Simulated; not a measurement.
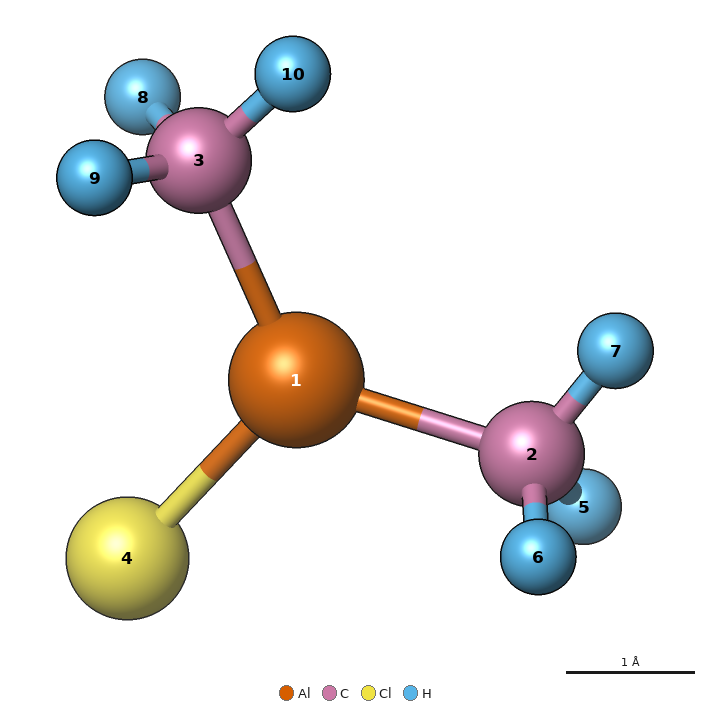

Orthographic view with a scale bar. Computed geometry: PBE0-D4/def2-TZVP optimisation.

Give an XYZ file in the frame of the picture: x to the right, y up, z towards the viewer, origin at the mean of the atomic positions.

```xyz
10
C2H6AlCl
Al  -0.36  -0.38  -0.25
C    1.48  -0.96  -0.01
C   -1.12   1.34   0.25
Cl  -1.68  -1.77  -1.14
H    1.89  -1.37  -0.94
H    1.53  -1.76   0.73
H    2.14  -0.15   0.32
H   -1.56   1.83  -0.62
H   -1.93   1.20   0.97
H   -0.39   2.01   0.69
```

The PBE0-D4/def2-TZVP relaxation behind this (10 atoms in its input) needed 33 s (wall time) on 8 threads of Arm Neoverse V1. The host was shared with other jobs. The program was a development build.
